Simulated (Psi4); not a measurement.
## Geometry relaxation of SiO2

System: SiO2.
Method: HF/6-31G, RHF (Psi4 1.11).

The geometry comes from this level: PBE0-D4/def2-TZVP.

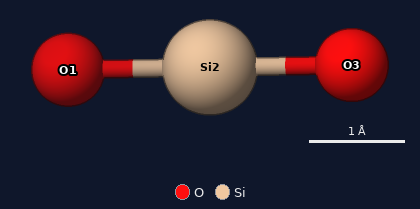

The starting structure (ball-and-stick view, seen on its broad side; atoms are numbered from 1 in the order of the input). Bond lengths as drawn: O–Si 1.51 Å.

### Key numbers

```csv
quantity,value
outcome,converged
total energy,−438.468112 hartree
basis functions,31
HOMO,−13.37 eV
LUMO,−0.19 eV
dipole moment,0.00 D
hardware,"1 thread of AMD EPYC (Zen 5), 32 GiB of memory available, shared host"
wall time,1.6 s
peak memory,0.2 GiB
```

### Input (run.py)
```python
import numpy as np
from ase.calculators.psi4 import Psi4
from ase import Atoms
from ase.optimize import BFGS

atoms = Atoms(['O', 'Si', 'O'], positions=[
    [0.697730, 1.229600, 0.518760],
    [-0.000010, 0.000000, 0.000000],
    [-0.697730, -1.229610, -0.518760],
])
calc = Psi4(atoms=atoms, method='scf', basis='6-31G', memory='1600MB', num_threads=1, charge=0, multiplicity=1, label='psi4-calc')
atoms.calc = calc

opt = BFGS(atoms)
done = opt.run(fmax=0.05, steps=40)
print('converged:', done)
for s, p in zip(atoms.symbols, atoms.positions):
    print(f'{s:2s} {p[0]:12.6f} {p[1]:12.6f} {p[2]:12.6f}')
```

Launched with:
```bash
python run.py
```

### Output
```
gradient() will perform analytic gradient computation.

   => Loading Basis Set <=

    Name: 6-31G
    Role: ORBITAL
    Keyword: BASIS

         ---------------------------------------------------------
                                   SCF
                              RHF Reference
                        1 Threads,   1525 MiB Core
         ---------------------------------------------------------

  ==> Geometry <==

    Molecular point group: c1
    Full point group: C_inf_v

    Geometry (in Angstrom), charge = 0, multiplicity = 1:

       Center              X                  Y                   Z               Mass
    ------------   -----------------  -----------------  -----------------  -----------------
         O            0.722500901965     1.273249226855     0.537174006160    15.994914619570
         SI          -0.000004115307     0.000003463058     0.000000461527    27.976926534650
         O           -0.722493703825    -1.273255284137    -0.537174813424    15.994914619570

  Running in c1 symmetry.

  Rotational constants: A = ************  B =      0.21671  C =      0.21671 [cm^-1]
  Rotational constants: A = ************  B =   6496.65679  C =   6496.65679 [MHz]
  Nuclear repulsion =   86.872720340405579

  Charge       = 0
  Multiplicity = 1
  Electrons    = 30
  Nalpha       = 15
  Nbeta        = 15

  ==> Algorithm <==

  SCF Algorithm Type is DF.
  DIIS enabled.
  MOM disabled.
  Fractional occupation disabled.
  Guess Type is SAD.
  Energy threshold   = 1.00e-08
  Density threshold  = 1.00e-08
  Integral threshold = 1.00e-12

  ==> Primary Basis <==

  Basis Set: 6-31G
    Blend: 6-31G
    Number of shells: 17
    Number of basis functions: 31
    Number of Cartesian functions: 31
    Spherical Harmonics?: false
    Max angular momentum: 1

   => Loading Basis Set <=

    Name: (6-31G AUX)
    Role: JKFIT
    Keyword: DF_BASIS_SCF

  ==> Integral Setup <==

  DFHelper Memory: AOs need 0.003 GiB; user supplied 1.118 GiB.
  SCF_SUBTYPE=INCORE selected. In-core MEM_DF algorithm will be used.
  Using in-core AOs.

  ==> MemDFJK: Density-Fitted J/K Matrices <==

    J tasked:                   Yes
    K tasked:                   Yes
    wK tasked:                   No
    Memory [MiB]:              1144
    Algorithm:                 Core
    Schwarz Cutoff:           1E-12
    Mask sparsity (%):       2.2893
    Fitting Condition:        1E-10

   => Auxiliary Basis Set <=

  Basis Set: (6-31G AUX)
    Blend: CC-PVDZ-JKFIT
    Number of shells: 84
    Number of basis functions: 292
    Number of Cartesian functions: 292
    Spherical Harmonics?: false
    Max angular momentum: 3

  Minimum eigenvalue in the overlap matrix is 3.6204560348E-02.
  Reciprocal condition number of the overlap matrix is 1.1916932205E-02.
    Using symmetric orthogonalization.

  ==> Pre-Iterations <==

  SCF Guess: Superposition of Atomic Densities via on-the-fly atomic UHF (no occupation information).

   -------------------------
    Irrep   Nso     Nmo
   -------------------------
     A         31      31
   -------------------------
    Total      31      31
   -------------------------

  ==> Iterations <==

                           Total Energy        Delta E     RMS |[F,P]|

   @DF-RHF iter SAD:  -437.32269324649508   -4.37323e+02   0.00000e+00
   @DF-RHF iter   1:  -438.19896206575197   -8.76269e-01   2.37992e-02 DIIS/ADIIS
   @DF-RHF iter   2:  -438.24335760279206   -4.43955e-02   2.37691e-02 DIIS/ADIIS
   @DF-RHF iter   3:  -438.46657442902034   -2.23217e-01   9.68297e-04 DIIS/ADIIS
   @DF-RHF iter   4:  -438.46786354526068   -1.28912e-03   3.17195e-04 DIIS/ADIIS
   @DF-RHF iter   5:  -438.46808282571590   -2.19280e-04   1.20215e-04 DIIS/ADIIS
   @DF-RHF iter   6:  -438.46811183916168   -2.90134e-05   1.09505e-05 DIIS
   @DF-RHF iter   7:  -438.46811199636869   -1.57207e-07   1.68273e-06 DIIS
   @DF-RHF iter   8:  -438.46811199931892   -2.95023e-09   5.74552e-07 DIIS
   @DF-RHF iter   9:  -438.46811199945932   -1.40403e-10   3.23328e-07 DIIS
   @DF-RHF iter  10:  -438.46811199951003   -5.07043e-11   1.27449e-08 DIIS
   @DF-RHF iter  11:  -438.46811199951003    0.00000e+00   1.28012e-09 DIIS
  Energy and wave function converged.

  ==> Post-Iterations <==

    Orbital Energies [Eh]
    ---------------------

    Doubly Occupied:

       1A    -68.934858     2A    -20.605244     3A    -20.605207
       4A     -6.300234     5A     -4.407106     6A     -4.402050
       7A     -4.402050     8A     -1.331999     9A     -1.310942
      10A     -0.646109    11A     -0.556122    12A     -0.556122
      13A     -0.541148    14A     -0.491446    15A     -0.491446

    Virtual:

      16A     -0.007165    17A      0.060634    18A      0.060634
      19A      0.246022    20A      0.325875    21A      0.325875
      22A      0.354023    23A      0.803146    24A      1.143060
      25A      1.143060    26A      1.267439    27A      1.279787
      28A      1.309211    29A      1.309211    30A      1.601876
      31A      1.954332

    Final Occupation by Irrep:
              A
    DOCC [    15 ]
    NA   [    15 ]
    NB   [    15 ]

  @DF-RHF Final Energy:  -438.46811199951003

   => Energetics <=

    Nuclear Repulsion Energy =             86.8727203404055786
    One-Electron Energy =                -779.5174964030023830
    Two-Electron Energy =                 254.1766640630867471
    Total Energy =                       -438.4681119995100289

Computation Completed

Properties will be evaluated at   0.000000,   0.000000,   0.000000 [a0]

Properties computed using the SCF density matrix

 Multipole Moments:

 ------------------------------------------------------------------------------------
     Multipole            Electronic (a.u.)      Nuclear  (a.u.)        Total (a.u.)
 ------------------------------------------------------------------------------------

 L = 1.  Multiply by 2.5417464519 to convert [e a0] to [Debye]
 Dipole X            :         -0.0000213           -0.0000001           -0.0000213
 Dipole Y            :          0.0000151            0.0000000            0.0000151
 Dipole Z            :          0.0000015            0.0000000            0.0000015
 Magnitude           :                                                    0.0000262

 ------------------------------------------------------------------------------------

	total time  =          0 seconds =       0.00 minutes

         ------------------------------------------------------------
                                   SCF GRAD
         ------------------------------------------------------------

  ==> Geometry <==

    Molecular point group: c1
    Full point group: C_inf_v

    Geometry (in Angstrom), charge = 0, multiplicity = 1:

       Center              X                  Y                   Z               Mass
    ------------   -----------------  -----------------  -----------------  -----------------
         O            0.722500901965     1.273249226855     0.537174006160    15.994914619570
         SI          -0.000004115307     0.000003463058     0.000000461527    27.976926534650
         O           -0.722493703825    -1.273255284137    -0.537174813424    15.994914619570

  Nuclear repulsion =   86.872720340405579

  ==> Basis Set <==

  Basis Set: 6-31G
    Blend: 6-31G
    Number of shells: 17
    Number of basis functions: 31
    Number of Cartesian functions: 31
    Spherical Harmonics?: false
    Max angular momentum: 1

  ==> DFJKGrad: Density-Fitted SCF Gradients <==

    Gradient:                    1
    J tasked:                  Yes
    K tasked:                  Yes
    wK tasked:                  No
    Integrals threads:           1
    Memory [MiB]:             1144
    Schwarz Cutoff:          1E-12
    Fitting Condition:       1E-10

   => Auxiliary Basis Set <=

  Basis Set: (6-31G AUX)
    Blend: CC-PVDZ-JKFIT
    Number of shells: 84
    Number of basis functions: 292
    Number of Cartesian functions: 292
    Spherical Harmonics?: false
    Max angular momentum: 3

  -Total Gradient:
     Atom            X                  Y                   Z
    ------   -----------------  -----------------  -----------------
       1       -0.000020120616    -0.000035990124    -0.000015134280
       2        0.000001236820     0.000003242598     0.000001268883
       3        0.000018883797     0.000032747525     0.000013865397

	total time  =          0 seconds =       0.00 minutes
```

### Standard output
```
Step     Time          Energy          fmax
BFGS:    0 00:59:42   -11931.171244        3.030836
BFGS:    1 00:59:42   -11931.319927        0.507704
BFGS:    2 00:59:42   -11931.324947        0.072427
BFGS:    3 00:59:42   -11931.325055        0.002259
converged: True
O      0.722497     1.273247     0.537174
Si    -0.000008     0.000001     0.000001
O     -0.722498    -1.273258    -0.537175
```

### Trajectory as extended XYZ (Å, eV, eV/Å), 4 frames, from step=0 to step=3
```
3
Properties=species:S:1:pos:R:3:forces:R:3 step=0 energy=-11931.17134
O     0.6977    1.2296    0.5188    1.4042   2.4746   1.0440
Si    0.0000    0.0000    0.0000    0.0000   0.0001   0.0000
O    -0.6977   -1.2296   -0.5188   -1.4042  -2.4747  -1.0440
3
Properties=species:S:1:pos:R:3:forces:R:3 step=1 energy=-11931.32002
O     0.7178    1.2650    0.5337    0.2352   0.4145   0.1749
Si    0.0000    0.0000    0.0000    0.0000  -0.0001   0.0000
O    -0.7178   -1.2650   -0.5337   -0.2352  -0.4144  -0.1749
3
Properties=species:S:1:pos:R:3:forces:R:3 step=2 energy=-11931.32504
O     0.7218    1.2721    0.5367    0.0335   0.0590   0.0249
Si    0.0000    0.0000    0.0000    0.0001   0.0001   0.0001
O    -0.7218   -1.2721   -0.5367   -0.0336  -0.0591  -0.0249
3
Properties=species:S:1:pos:R:3:forces:R:3 step=3 energy=-11931.32515
O     0.7225    1.2732    0.5372    0.0010   0.0019   0.0008
Si    0.0000    0.0000    0.0000   -0.0001  -0.0002  -0.0001
O    -0.7225   -1.2733   -0.5372   -0.0010  -0.0017  -0.0007
```

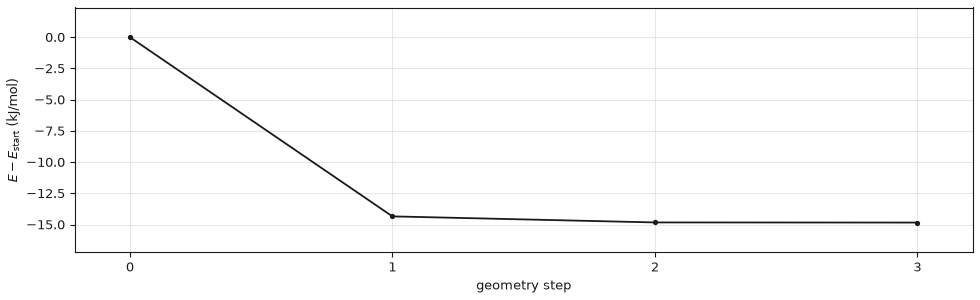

Progress of the relaxation, step by step (steps are counted from 0).

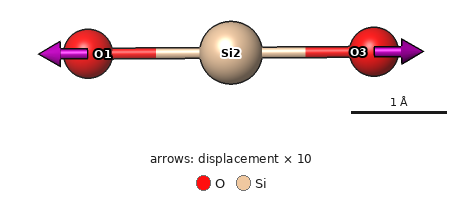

The starting structure with the displacements as pink arrows, magnified 10 times (ball-and-stick view, seen at a tilt). The two geometries are laid on each other by the best rigid fit. The largest moves after the best rigid fit, 0.053 Å, are those of O1 and O3. Si stays in place. Among the contacts that change: O1–Si2 1.506 → 1.559 Å. Over 3 geometry steps the energy falls by 14.8 kJ/mol. Largest force component: 2.5 eV/Å at the start, 0.0019 eV/Å at the end. (Atoms are counted from 1 in the order of the input.)

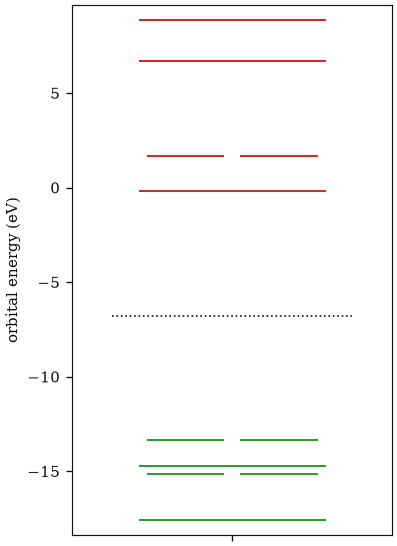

Orbital energies near the frontier; the dotted line parts filled from empty levels, and levels within 0.02 eV of each other stand side by side. Highest filled −13.37 eV, lowest empty −0.20 eV, 13.17 eV apart.
